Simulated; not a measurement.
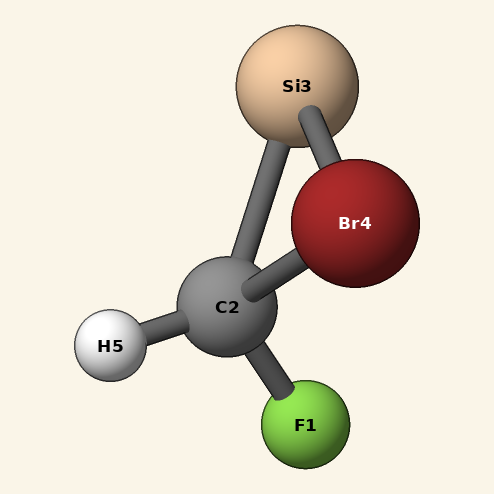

The questions are on Mulliken charges. Charge +1, singlet. The geometry was computed by an optimisation with PBE0-D4/def2-TZVP. No frequency run is at hand to confirm it as a minimum. Properties computed with RKS PBE0-D4/def2-TZVP.

> Which atom carries the highest charge (most positive or least negative)?

Si3 (0.56 e).

> And the lowest?

F1 (−0.06 e).

List the Mulliken charges.

| atom | value (e) |
| --- | --- |
| F1 | −0.06 |
| C2 | 0.11 |
| Si3 | 0.56 |
| Br4 | 0.18 |
| H5 | 0.21 |

Mulliken values depend strongly on the basis set and can even reverse the polarity of a bond.

A run of the PBE0-D4/def2-TZVP calculation behind this (5 atoms in its input) took 37 s of wall time on 2 threads of Intel Xeon Platinum 8259CL. The host was shared, and the program was a development build.
